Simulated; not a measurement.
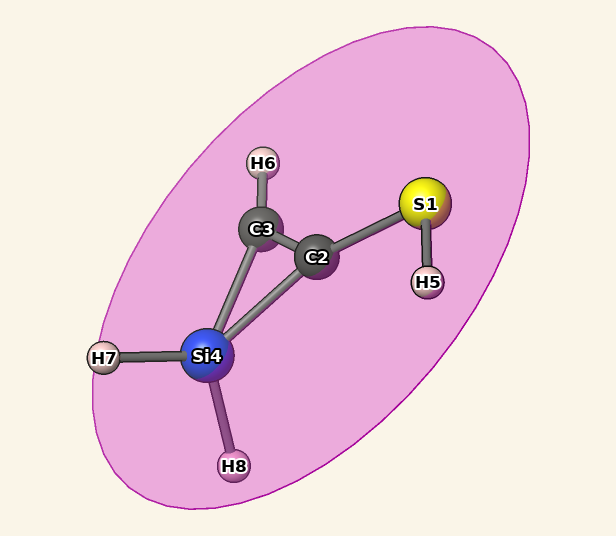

A disc through the centre of mass is drawn in. Depth is shown by fading: the farther an atom, the more it takes the colour of the background. The computed structure is the end point of a PBE-D4/def2-SVP optimisation. No frequency run is at hand to confirm it as a minimum.

Q: Is the plane of the disc a mirror plane of the structure?

A: Yes. The reflection leaves S1, C2, C3, Si4, H5, H6 in place and moves H7 ↔ H8. The point group is Cs.

Cost: the calculation behind this (8 atoms in its input) took 18 s of wall time on 2 threads of Intel Xeon Platinum 8488C. The host was shared, so the time is rough. The program was a development build.
